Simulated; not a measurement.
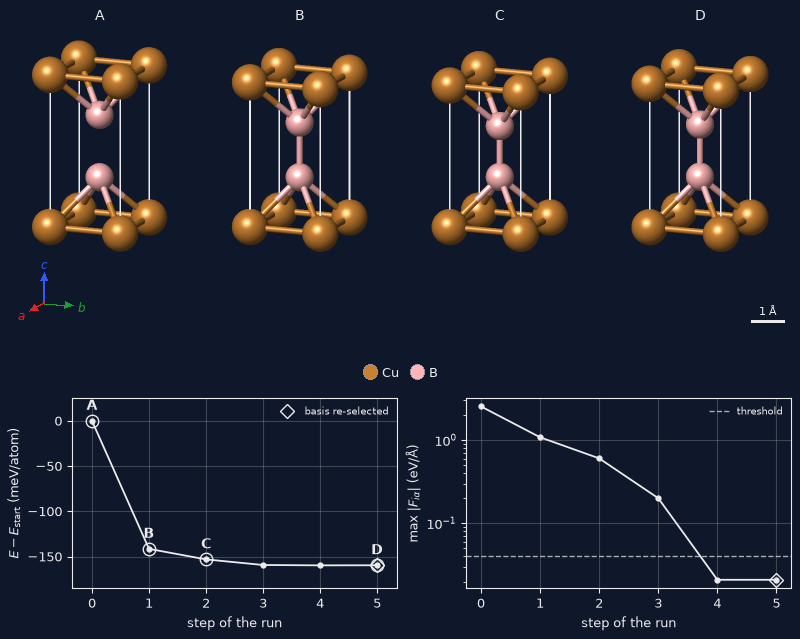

Frames of a relaxation of crystalline CuB$_{2}$ (a generated structure, set up in P4/mmm) (coarse preliminary run), marked on the history of the run. The picture is a ball-and-stick view of the cell of the calculation, seen slightly off an axis.

Theory: DFT PBE, scalar-relativistic, plane waves, PAW. (plane-wave cutoff 420 eV; k-point mesh 8 × 8 × 4; occupations gaussian; smearing width 0.1 eV; no spin polarisation; cell and atoms relaxed; force threshold 0.04 eV/Å; at most 70 steps)

Q: What happens along the run?

A: The energy falls by 160 meV per atom in 4 accepted moves (5 points after the start). The largest force component goes from 2.5 to 0.021 eV/Å. The pressure goes from −4.43 to −0.02 GPa. At 1 point the geometry stayed and the basis and grid were re-selected for the new cell (energy shift of 0.1 meV per atom at most each time). The largest moves relative to the cell, 0.10 Å, are those of B atoms. Cu stays in place. The volume changes by −1.9 %, with a = b 2.341 → 2.386 Å (+2.0 %), c 4.829 → 4.556 Å (−5.7 %). Near-neighbour distances that change, for instance: B–B 1.980 → 1.660 Å, Cu–Cu 2.341 → 2.386 Å, B–Cu 2.184 → 2.224 Å. The space group stays P4/mmm (No. 123). Energy changes below include the shifts from bases selected anew. From step 0 to 1: B atoms move most (0.07 Å), volume −3.8 %, energy −141 meV per atom. From step 1 to 2: B atoms move most (0.04 Å), volume −0.6 %, energy −11.6 meV per atom. From step 2 to 5: volume +2.6 %, energy −6.5 meV per atom.

```json
{"step": "0", "E − E(0), meV/atom": "0.00", "largest force component, eV/Å": "2.5415", "pressure, GPa": "-4.43", "volume, Å³/atom": "8.818", "note": ""}
{"step": "1", "E − E(0), meV/atom": "-141.47", "largest force component, eV/Å": "1.0826", "pressure, GPa": "2.23", "volume, Å³/atom": "8.482", "note": ""}
{"step": "2", "E − E(0), meV/atom": "-153.11", "largest force component, eV/Å": "0.6039", "pressure, GPa": "6.57", "volume, Å³/atom": "8.428", "note": ""}
{"step": "3", "E − E(0), meV/atom": "-159.28", "largest force component, eV/Å": "0.2006", "pressure, GPa": "0.54", "volume, Å³/atom": "8.614", "note": ""}
{"step": "4", "E − E(0), meV/atom": "-159.68", "largest force component, eV/Å": "0.0210", "pressure, GPa": "-0.02", "volume, Å³/atom": "8.649", "note": ""}
{"step": "5", "E − E(0), meV/atom": "-159.58", "largest force component, eV/Å": "0.0210", "pressure, GPa": "-0.02", "volume, Å³/atom": "8.649", "note": "same geometry, new basis"}
```

Run time: the PBE cell relaxation behind this (3 atoms in its input) needed 9.6 s on one thread of Arm Neoverse V1, with a peak memory of 0.3 GiB. The command was `dft run input.yaml --threads 1 --pin off --max-ram 2048MiB --backend cpu --events-out ev --progress --plain --runs-dir out`. The host was shared with other jobs. The program was a development build.
